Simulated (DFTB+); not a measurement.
Energy and gradient calculation, with input and output: C3H6O3

The run: energy and gradient calculation of C3H6O3. Method and program: DFTB2, R-SCC, COSMO solvent water (DFTB+ 25.1).

The geometry: force field.

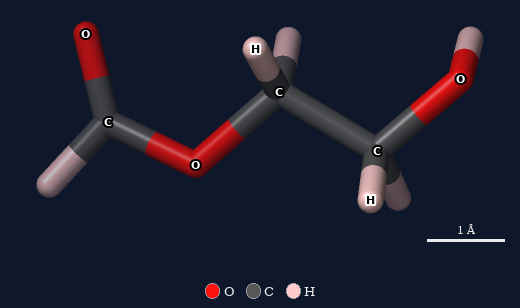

*The structure (stick view, seen at a tilt).*

**The input (dftb_in.hsd)**
```
Geometry = GenFormat {
  <<< "geo.gen"
}
Hamiltonian = DFTB {
  SCC = Yes
  SlaterKosterFiles = Type2FileNames {
    Prefix = "slakos/"
    Separator = ""
    Suffix = ".spl"
    LowerCaseTypeName = Yes
  }
  MaxAngularMomentum = {
    O = "p"
    C = "p"
    H = "s"
  }
  Solvation = Cosmo {
    Solvent = fromName {
      "water"
    }
    RadiiScaling = {
      O = 1.1
      C = 1.1
      H = 1.1
    }
    AngularGrid = 302
    FreeEnergyShift [kcal/mol] = 0.0
    Solver = DomainDecomposition {
      MaxMoment = 10
      Accuracy = 1e-08
    }
  }
}
Analysis = {
  PrintForces = Yes
}
Options = {
  WriteResultsTag = Yes
}
InputVersion = 25.1
```

**File geo.gen**
```
12 C
O C H
   1  1     -2.041900     -1.820000      0.312700
   2  2     -1.117800     -1.946800     -0.403200
   3  1     -0.048900     -1.170900     -0.516200
   4  2     -0.115200      0.068000      0.265500
   5  2      1.081600      0.925200     -0.069600
   6  1      1.012100      2.169300      0.671400
   7  3     -0.952800     -2.869000     -1.030800
   8  3     -0.135200     -0.230500      1.273800
   9  3     -1.053000      0.621700      0.022100
  10  3      1.129500      1.180000     -1.113400
  11  3      1.997000      0.426600      0.177600
  12  3      0.255600      2.646600      0.413500
```

Launched with:
```bash
dftb+ > output.log
```

**The program's output**
```
|  DFTB+ development version (commit: a23bfb2)

Reading input file 'dftb_in.hsd'
Parser version: 14

--------------------------------------------------------------------------------
Reading SK-files:
./slakos/oo.spl
./slakos/oc.spl
./slakos/oh.spl
./slakos/cc.spl
./slakos/ch.spl
./slakos/hh.spl
Done.

Processed input in HSD format written to 'dftb_pin.hsd'

Starting initialization...
--------------------------------------------------------------------------------
OpenMP threads:              1
Chosen random seed:          1179411986
Current stacksize:           unlimited
Mode:                        Static calculation
Self consistent charges:     Yes
SCC-tolerance:                 0.100000E-04
Max. scc iterations:                    100
Shell resolved Hubbard:      No
Spin polarisation:           No
Nr. of up electrons:            18.000000
Nr. of down electrons:          18.000000
Periodic boundaries:         No
Electronic solver:           Relatively robust
Mixer:                       Broyden mixer
Mixing parameter:                  0.200000
Nr. of chrg. vec. in memory:            100
Max. SCC-cycles:                        100
Electronic temperature:              0.100000E-07 H      0.272114E-06 eV
Initial charges:             Set automatically (system chrg:   0.000E+00)
Included shells:             O:  s, p
                             C:  s, p
                             H:  s
Solvation:                   conductor like screening model
Dielectric constant:           7.850000E+01
Free energy shift:             0.000000E+00 H      0.000000E+00 eV
Grid points:                   3.624000E+03 total           302 per atom
Solver:                      domain decomposition
SASA model:                  No
Solvated fields rescaled:    Yes
Extra options:
                             Mulliken analysis
                             Force calculation
Force type                   original

--------------------------------------------------------------------------------

***  Geometry step: 0

 iSCC Total electronic   Diff electronic      SCC error
    1   -0.17797907E+02    0.00000000E+00    0.78474611E+00
    2   -0.17808101E+02   -0.17797907E+02    0.55648116E+00
    3   -0.17819031E+02   -0.10194101E-01    0.41146120E-01
    4   -0.17819097E+02   -0.10929996E-01    0.30648442E-01
    5   -0.17819123E+02   -0.65494438E-04    0.10440279E-01
    6   -0.17819130E+02   -0.26950420E-04    0.13875173E-02
    7   -0.17819129E+02   -0.60419231E-05    0.15643405E-02
    8   -0.17819130E+02    0.44732367E-07    0.37850076E-04
    9   -0.17819130E+02   -0.12683994E-06    0.57211093E-04
   10   -0.17819130E+02    0.10522783E-09    0.40768841E-05

Total Energy:                      -17.3547887346 H         -472.2478 eV
Extrapolated to 0K:                -17.3547887346 H         -472.2478 eV
Total Mermin free energy:          -17.3547887346 H         -472.2478 eV
Force related energy:              -17.3547887346 H         -472.2478 eV

Cavity information written to dftbp.cosmo

--------------------------------------------------------------------------------
--------------------------------------------------------------------------------
SCC                                    +       0.70 ( 95.2%)       0.71 ( 95.2%)
Post-SCC processing                    +       0.02 (  3.3%)       0.03 (  3.4%)
--------------------------------------------------------------------------------
Missing                                +       0.01 (  1.5%)       0.01 (  1.5%)
Total                                  =       0.73 (100.0%)       0.74 (100.0%)
--------------------------------------------------------------------------------
```

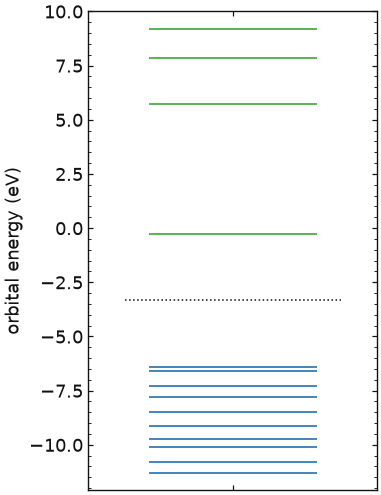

*Orbital energies near the frontier; the dotted line parts filled from empty levels, and levels within 0.02 eV of each other stand side by side.*

Highest filled −6.41 eV, lowest empty −0.26 eV, 6.15 eV apart.

**Key numbers**

```csv
quantity,value
outcome,converged
Mermin free energy,−17.354789 hartree
solvation energy,−0.017844 hartree
basis functions,30
largest force,3.897 eV/Å
HOMO,−6.41 eV
LUMO,−0.26 eV
dipole moment,3.10 D
hardware,"1 thread of AMD EPYC (Zen 3), 192 GiB of memory available, shared host"
wall time,0.81 s
peak memory,0.071 GiB
```

**Notes**

Settings chosen away from the usual ones: angular_grid.
